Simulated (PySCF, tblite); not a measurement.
**C4H11BrO2Si2: geometry, infrared bands and NMR shifts**

What infrared bands and NMR shifts should C4H11BrO2Si2 (`CCO[Si@@H]1CC[Si@H](Br)O1`) show?

Programs: tblite 0.8.0 and PySCF 2.14.0, with density-fitted response routines of our own. Each step states its level of theory. These are calculated values for one molecule in the gas phase, unless marked as measured. Atoms count from 0, in the outputs and in this text.

## (1) Starting geometry

20 atoms, charge 0, multiplicity 1; geometry from: force field or distance geometry start.

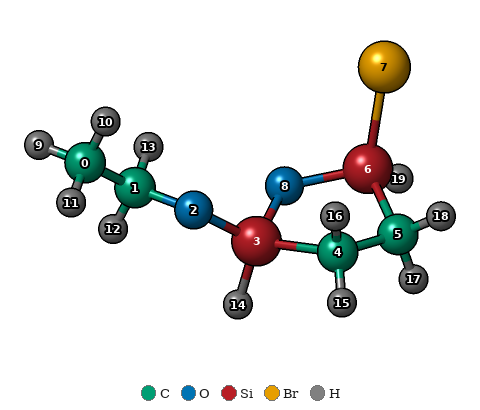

The starting geometry (carbon teal, oxygen blue, silicon red, bromine amber, hydrogen grey), atoms numbered.

## (2) Relaxing the molecule with GFN2-xTB

What the job is given:

```
{"job": {"kind": "relax", "xc": "GFN2-xTB", "basis": "xTB"}, "charge": 0, "multiplicity": 1}
C     -3.422600     1.003300     0.420400
C     -2.296100     0.565700    -0.487300
O     -1.317200    -0.112500     0.329300
Si     0.023700    -0.724200    -0.415500
C      1.396000    -1.280000     0.852200
C      2.772000    -0.919000     0.218000
Si     2.530900     0.635500    -0.906200
Br     2.862500     2.464600     0.293000
O      0.873400     0.481700    -1.247700
H     -4.204500     1.527500    -0.149900
H     -3.066800     1.671700     1.206300
H     -3.891000     0.141700     0.922300
H     -2.687300    -0.110700    -1.240600
H     -1.842200     1.441000    -0.960300
H     -0.317400    -1.819800    -1.339300
H      1.323000    -2.343500     1.090300
H      1.248000    -0.703500     1.771400
H      3.113000    -1.743600    -0.424700
H      3.535000    -0.749300     0.997300
H      3.362500     0.584000    -2.125500
```

Run with:

```sh
> OMP_NUM_THREADS=1 python probes_run.py task.json out
```

This one command runs all jobs of the session in turn.

Log:

```text
step      E/eV     max force
  0    -817.30384    1.541
  1    -817.43707    0.949
  2    -817.52881    0.620
  3    -817.55219    0.383
  4    -817.57279    0.273
  5    -817.57901    0.280
  6    -817.59766    0.315
  7    -817.60660    0.327
  8    -817.61576    0.197
  9    -817.62140    0.178
 10    -817.62710    0.175
 11    -817.63072    0.147
 12    -817.63290    0.095
 13    -817.63419    0.096
 14    -817.63521    0.089
 15    -817.63628    0.094
 16    -817.63747    0.065
 17    -817.63861    0.074
 18    -817.63959    0.062
 19    -817.64044    0.082
 20    -817.64136    0.075
 21    -817.64264    0.090
 22    -817.64425    0.105
 23    -817.64576    0.085
 24    -817.64687    0.068
 25    -817.64776    0.072
 26    -817.64868    0.088
 27    -817.64970    0.083
 28    -817.65064    0.062
 29    -817.65150    0.064
 30    -817.65241    0.060
 31    -817.65342    0.090
 32    -817.65435    0.086
 33    -817.65512    0.058
 34    -817.65586    0.058
 35    -817.65678    0.067
 36    -817.65782    0.076
 37    -817.65870    0.082
 38    -817.65931    0.074
 39    -817.65983    0.056
 40    -817.66045    0.059
 41    -817.66110    0.056
 42    -817.66160    0.046
 43    -817.66197    0.053
 44    -817.66234    0.048
 45    -817.66274    0.047
 46    -817.66308    0.038
 47    -817.66331    0.032
 48    -817.66350    0.028
 49    -817.66371    0.043
 50    -817.66395    0.038
 51    -817.66415    0.040
 52    -817.66435    0.038
 53    -817.66460    0.043
 54    -817.66490    0.056
 55    -817.66516    0.042
 56    -817.66536    0.032
 57    -817.66553    0.033
 58    -817.66576    0.047
 59    -817.66604    0.056
 60    -817.66627    0.036
 61    -817.66639    0.021
 62    -817.66648    0.022
 63    -817.66660    0.037
 64    -817.66674    0.041
 65    -817.66689    0.027
 66    -817.66700    0.022
 67    -817.66710    0.026
 68    -817.66721    0.038
 69    -817.66733    0.032
 70    -817.66740    0.017
 71    -817.66745    0.013
 72    -817.66749    0.018
 73    -817.66753    0.021
 74    -817.66757    0.014
 75    -817.66760    0.011
 76    -817.66763    0.011
 77    -817.66766    0.018
 78    -817.66771    0.021
 79    -817.66777    0.016
 80    -817.66782    0.015
 81    -817.66785    0.012
 82    -817.66788    0.011
 83    -817.66791    0.010
```

The steps of the relaxation: (not every step is listed)

```tsv
step	energy from step 0 (eV)	largest force (eV/Å)
0	0.0000	1.5411
1	-0.1332	0.9495
2	-0.2250	0.6197
3	-0.2483	0.3834
4	-0.2690	0.2729
5	-0.2752	0.2802
6	-0.2938	0.3149
7	-0.3028	0.3268
8	-0.3119	0.1974
15	-0.3324	0.0945
22	-0.3404	0.1055
29	-0.3477	0.0643
36	-0.3540	0.0759
43	-0.3581	0.0526
50	-0.3601	0.0385
57	-0.3617	0.0330
64	-0.3629	0.0408
71	-0.3636	0.0135
78	-0.3639	0.0211
79	-0.3639	0.0161
80	-0.3640	0.0150
81	-0.3640	0.0122
82	-0.3640	0.0106
83	-0.3641	0.0099
```

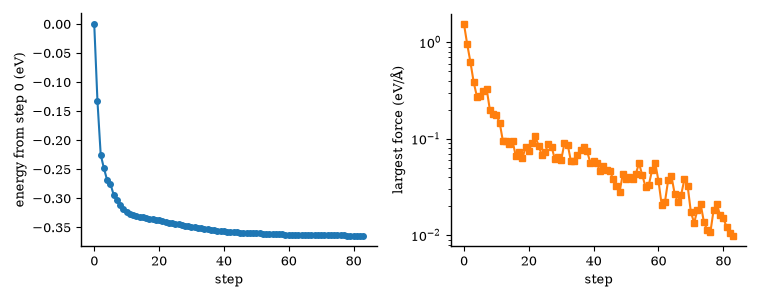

Energy and largest force along the relaxation.

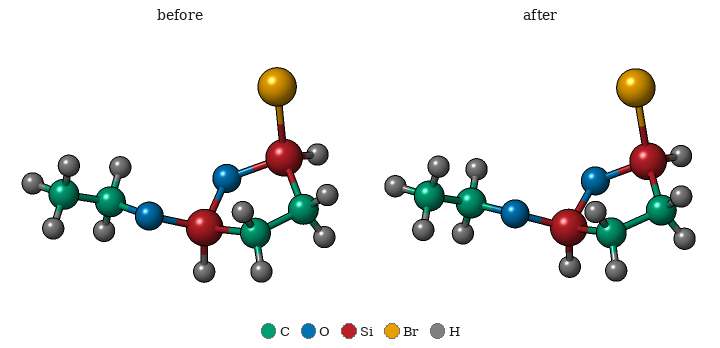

Before and after, at one scale.

Distances of close pairs at the start and the end, largest changes first:

```tsv
bond	before (Å)	after (Å)	change (Å)
Si6–O8	1.699	1.622	-0.077
Si3–C4	1.949	1.896	-0.053
O2–Si3	1.651	1.603	-0.048
Si3–O8	1.694	1.649	-0.045
C1–O2	1.444	1.406	-0.038
C5–Si6	1.934	1.898	-0.036
Si6–H19	1.477	1.447	-0.030
C4–C5	1.558	1.536	-0.021
```

The end geometry stands in the next job.

## (3) Vibrational analysis with GFN2-xTB

What the job is given:

```
{"job": {"kind": "ir", "xc": "GFN2-xTB", "basis": "xTB"}, "charge": 0, "multiplicity": 1}
C     -3.316962     0.945944     0.568809
C     -2.319017     0.564226    -0.511493
O     -1.198470    -0.044335     0.081928
Si     0.087834    -0.704513    -0.611295
C      1.252018    -1.209639     0.797618
C      2.686891    -0.905194     0.341479
Si     2.580282     0.542634    -0.880660
Br     2.778881     2.488263     0.123637
O      1.042015     0.401544    -1.375477
H     -4.170182     1.449385     0.123191
H     -2.845314     1.610653     1.287177
H     -3.660266     0.057087     1.091361
H     -2.768013    -0.136927    -1.223672
H     -1.991797     1.450927    -1.064435
H     -0.189035    -1.674641    -1.663401
H      1.158033    -2.253851     1.089330
H      1.017922    -0.615894     1.684215
H      3.089349    -1.772458    -0.186497
H      3.344601    -0.728739     1.193737
H      3.416082     0.546205    -2.061918
```

Log:

```text
mode    cm-1     km/mol
  1      13.7      1.40
  2      35.9      1.55
  3      56.9      0.28
  4      64.6      4.67
  5     118.2      3.16
  6     154.2      5.92
  7     187.3      9.73
  8     208.3      1.45
  9     236.5      2.51
 10     247.0     16.27
 11     345.2     40.32
 12     375.2     35.50
 13     421.7     22.42
 14     451.1     16.66
 15     575.2     37.35
 16     621.0     54.53
 17     645.8    106.23
 18     700.6    191.64
 19     712.5    249.23
 20     732.0     46.57
 21     771.6    194.99
 22     790.5    134.93
 23     817.5    101.70
 24     826.4     15.64
 25     826.9     43.02
 26     944.7    462.47
 27    1018.3     51.82
 28    1042.5     10.62
 29    1059.6     51.87
 30    1098.8     21.46
 31    1140.0     19.50
 32    1145.0     14.51
 33    1157.2    312.06
 34    1254.6      3.64
 35    1260.0      0.74
 36    1281.9      2.57
 37    1340.2      7.15
 38    1398.8     11.13
 39    1473.3      4.20
 40    1475.4      0.47
 41    1483.6      1.01
 42    1490.0     10.76
 43    1491.4      5.70
 44    2317.0    310.51
 45    2394.8    290.65
 46    2907.7     53.42
 47    2931.3     43.47
 48    2953.0     12.69
 49    2966.3     65.86
 50    2979.6     31.20
 51    3006.3     34.31
 52    3048.1     19.98
 53    3049.2     25.78
 54    3054.3     19.32
```

Which atoms move in the most intense modes:

```tsv
cm⁻¹	km/mol	atoms
701	191.6	C4 18 %, H16 15 %, Si3 14 %, H18 11 %
712	249.2	H14 37 %, Si6 17 %, H19 11 %, O8 10 %
772	195.0	C5 24 %, Si6 20 %, Si3 12 %
790	134.9	C4 28 %, Si3 22 %, H15 15 %, H18 12 %
945	462.5	O8 71 %, Si6 18 %
1157	312.1	O2 50 %, C1 32 %
2317	310.5	H14 97 %
2395	290.6	H19 97 %
```

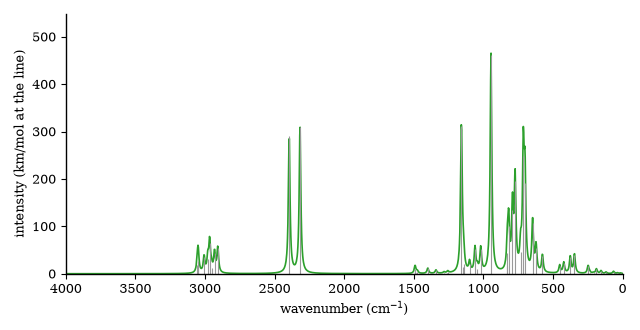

The infrared spectrum from these modes, unscaled. Lines are broadened to a width of 14 cm⁻¹ (Lorentzian).

## (4) NMR shieldings: PBE0/pcSseg-1

The job, as its differences from that of step 3:

```diff
@@ -1,2 +1,2 @@
-{"job": {"kind": "ir", "xc": "GFN2-xTB", "basis": "xTB"}, "charge": 0, "multiplicity": 1}
+{"job": {"kind": "nmr", "xc": "PBE0", "basis": "pcSseg-1"}, "charge": 0, "multiplicity": 1}
 C     -3.316962     0.945944     0.568809
```

Level: GIAO PBE0/pcSseg-1 NMR shielding, non-relativistic, gas phase.

Log:

```text
coarse grid: 78432 points
cycle   1  E = -3461.3990298246  dE =  4.538e-02  |g| = 1.217e+00  |ddm| = 4.194e+00
cycle   2  E = -3461.1256498289  dE =  2.734e-01  |g| = 1.608e+00  |ddm| = 2.171e+00
cycle   3  E = -3461.5865609182  dE = -4.609e-01  |g| = 2.645e-01  |ddm| = 1.639e+00
cycle   4  E = -3461.5974499286  dE = -1.089e-02  |g| = 7.862e-02  |ddm| = 2.366e-01
cycle   5  E = -3461.5987610629  dE = -1.311e-03  |g| = 2.336e-02  |ddm| = 8.055e-02
cycle   6  E = -3461.5988638409  dE = -1.028e-04  |g| = 7.042e-03  |ddm| = 2.164e-02
cycle   7  E = -3461.5988722692  dE = -8.428e-06  |g| = 1.896e-03  |ddm| = 6.219e-03
final grid: 163272 points
cycle   8  E = -3461.5988326373  dE =  6.895e-07  |g| = 2.781e-03  |ddm| = 3.977e-03
cycle   9  E = -3461.5988304826  dE =  2.155e-06  |g| = 4.434e-03  |ddm| = 5.417e-03
cycle  10  E = -3461.5988340624  dE = -3.580e-06  |g| = 2.742e-04  |ddm| = 3.360e-03
cycle  11  E = -3461.5988340767  dE = -1.432e-08  |g| = 3.787e-05  |ddm| = 2.374e-04
cycle  12  E = -3461.5988340770  dE = -2.983e-10  |g| = 8.429e-06  |ddm| = 3.478e-05
converged SCF energy = -3461.5988340770

GIAO shielding tensors (ppm)
atom      isotropic    diamagn.    paramagn.     s11        s22        s33       span
  0 C      166.725     246.177     -79.452    148.989    165.128    186.058     37.069
  1 C      123.959     242.193    -118.234     93.810    109.695    168.372     74.561
  2 O      261.744     402.899    -141.155    196.785    282.944    305.502    108.717
  3 Si     361.210     883.834    -522.623    327.286    357.544    398.801     71.514
  4 C      177.855     258.542     -80.687    167.889    178.832    186.843     18.954
  5 C      170.751     254.485     -83.734    158.582    173.196    180.475     21.893
  6 Si     334.357     879.245    -544.889    301.972    331.727    369.371     67.399
  7 Br    2543.579    3126.891    -583.312   2214.248   2570.182   2846.308    632.060
  8 O      217.912     402.635    -184.723    166.860    178.859    308.016    141.156
  9 H       30.687      26.259       4.428     26.649     27.426     37.986     11.336
 10 H       30.097      30.067       0.030     25.958     29.413     34.921      8.963
 11 H       30.203      28.883       1.319     26.439     28.461     35.708      9.270
 12 H       27.679      29.316      -1.638     22.456     27.655     32.925     10.469
 13 H       27.403      30.651      -3.247     21.472     28.620     32.117     10.645
 14 H       26.662      31.168      -4.506     22.832     24.206     32.946     10.114
 15 H       30.742      33.001      -2.259     24.962     28.824     38.442     13.480
 16 H       30.617      35.836      -5.219     26.645     28.715     36.491      9.846
 17 H       30.761      29.595       1.166     25.256     28.532     38.494     13.238
 18 H       30.345      29.355       0.990     26.091     27.916     37.027     10.937
 19 H       26.043      26.851      -0.808     21.283     23.999     32.846     11.563
```

Run time: 2.5 min. Hardware: 1 thread of Intel Xeon at 2.50GHz, shared host; peak memory 1.1 GiB.

The references, computed at this level on geometries of the same kind, shield at (ppm): 1H TMS 31.72, 13C TMS 186.9, 29Si TMS 349.2, 17O H2O 336.1, 79Br HBr 2622. Their shielding less the atom's gives the shift. The references are single molecules in the gas phase, so shifts against H2O, NH3, PH3, H3PO4 or CFCl3 are not on the usual liquid scales and can be off by tens of ppm. Atoms listed in one row are averaged.

```tsv
atoms	environment	σ (ppm)	δ (ppm)	δ scaled to CDCl3
C1	sp3 CH2 bonded to O	124.0	63.0	59.5
C0	methyl carbon	166.7	20.2	17.8
C5	sp3 CH2 bonded to Si	170.8	16.2	13.9
C4	sp3 CH2 bonded to Si	177.9	9.1	6.9
H19	hydrogen on a silicon bonded to C, Br, O, in a 5-membered ring	26.04	5.67	–
H14	hydrogen on a silicon bonded to C, 2 O, in a 5-membered ring	26.66	5.06	–
H13	hydrogen on an sp3 CH2 bonded to O	27.40	4.31	4.17
H12	hydrogen on an sp3 CH2 bonded to O	27.68	4.04	3.91
H9, H10, H11	hydrogen on a methyl carbon	30.33	1.39	1.41
H18	hydrogen on an sp3 CH2 bonded to Si	30.34	1.37	1.40
H16	hydrogen on an sp3 CH2 bonded to Si	30.62	1.10	1.14
H15	hydrogen on an sp3 CH2 bonded to Si	30.74	0.97	1.02
H17	hydrogen on an sp3 CH2 bonded to Si	30.76	0.96	1.01
O8	oxygen bonded to 2 Si, in a 5-membered ring	217.9	118.2	–
O2	oxygen bonded to C, Si	261.7	74.3	–
Si6	silicon bonded to C, Br, O, H, in a 5-membered ring	334.4	14.8	–
Si3	silicon bonded to C, 2 O, H, in a 5-membered ring	361.2	-12.1	–
Br7	bromine bonded to Si	2544	78	–
```

The scaled column applies a straight-line fit of computed shieldings to shifts measured in CDCl3, with any fitted terms for Cl, Br or S neighbours (root-mean-square error 0.16 ppm for H, 1.9 ppm for C).

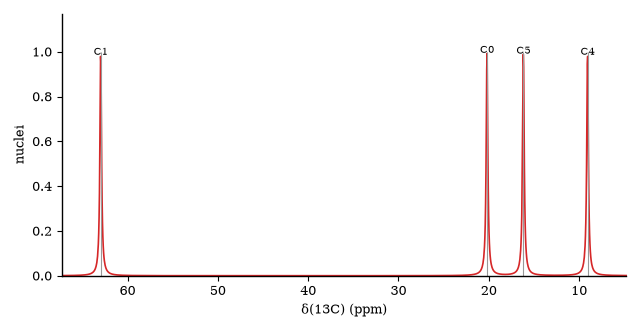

13C lines at the computed shifts, without couplings. Lines are broadened to a width of 0.22 ppm (Lorentzian).

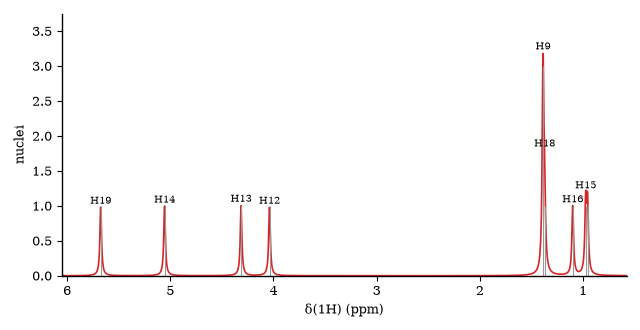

1H lines at the computed shifts, without couplings. Lines are broadened to a width of 0.02 ppm (Lorentzian).

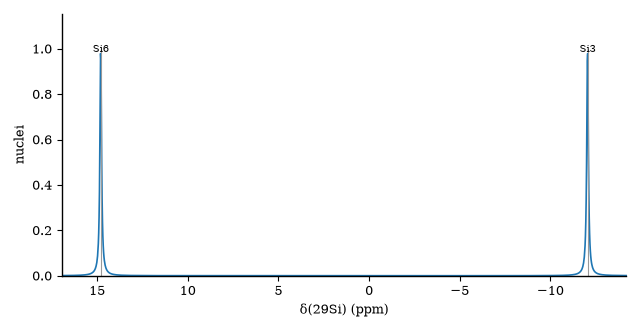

29Si lines at the computed shifts, without couplings. Lines are broadened to a width of 0.11 ppm (Lorentzian).

Charges from the same density, by scheme (e):

```tsv
atoms	Mulliken	IAO	Hirshfeld	ESP fit
C0	-0.28	-0.42	-0.12	-0.45
C1	0.03	-0.04	0.02	0.42
O2	-0.63	-0.64	-0.21	-0.51
Si3	1.11	1.31	0.46	0.73
C4	-0.56	-0.57	-0.16	-0.23
C5	-0.56	-0.56	-0.16	-0.06
Si6	1.04	1.07	0.40	0.23
Br7	-0.39	-0.27	-0.12	-0.14
O8	-0.73	-0.89	-0.32	-0.40
```

Hirshfeld charges:

C0 -0.12; C1 0.02; O2 -0.21; Si3 0.46; C4 -0.16; C5 -0.16; Si6 0.40; Br7 -0.12; O8 -0.32; H9 0.05; H10 0.04; H11 0.04; H12 0.04; H13 0.04; H14 -0.08; H15 0.04; H16 0.04; H17 0.04; H18 0.04; H19 -0.07

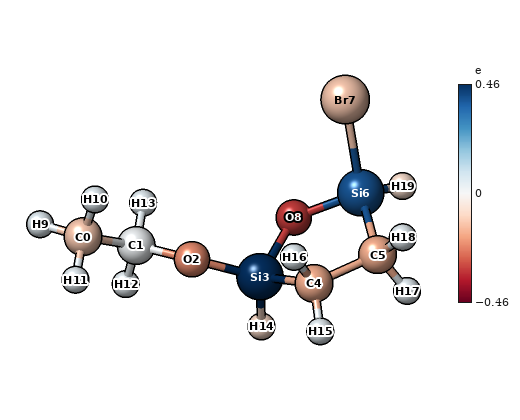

Hirshfeld charges, as colours on the atoms.

Mayer bond orders: C0–C1 1.07, C1–O2 0.86, O2–Si3 1.06, Si3–C4 0.90, C4–C5 1.01, C5–Si6 0.91, Si6–Br7 0.94, Si6–O8 0.99, O8–Si3 0.90.

Ring of atoms Si3, C4, C5, Si6, O8: NICS(0) -4.6, NICS(1) -2.9, NICS(1)zz -1.7 ppm (means of both faces).

## (5) Outcome

```
                                                              quantity                                                     value
                             strongest single infrared mode (GFN2-xTB)                                      945 cm⁻¹, 462 km/mol
                                          zero-point energy (GFN2-xTB)                                             93.1 kcal/mol
                                13C shifts against TMS (PBE0/pcSseg-1)                                 63.0, 20.2, 16.2, 9.1 ppm
1H shifts against TMS (PBE0/pcSseg-1, means over atoms taken as alike)  5.67, 5.06, 4.31, 4.04, 1.39, 1.37, 1.10, 0.97, 0.96 ppm
                                17O shifts against H2O (PBE0/pcSseg-1)                                           118.2, 74.3 ppm
                               29Si shifts against TMS (PBE0/pcSseg-1)                                           14.8, -12.1 ppm
                               79Br shifts against HBr (PBE0/pcSseg-1)                                                    78 ppm
```

**Reading.** Relaxing lowered the energy by 0.364 eV in 83 steps; the close pair that moved most is Si6–O8, from 1.699 to 1.622 Å. All 54 modes are real, so the xTB geometry is a minimum. The strongest single mode, at 945 cm⁻¹, moves mainly O8. GFN2-xTB is a fitted tight-binding method: band positions and strengths are rough. Its intensities can rank the bands wrongly. At PBE0/pcSseg-1: The widest tensor belongs to Br7: span 632 ppm, with a paramagnetic part of -583 ppm. Spin-orbit coupling is left out, which matters for shieldings and couplings at and beside the heavy atoms.
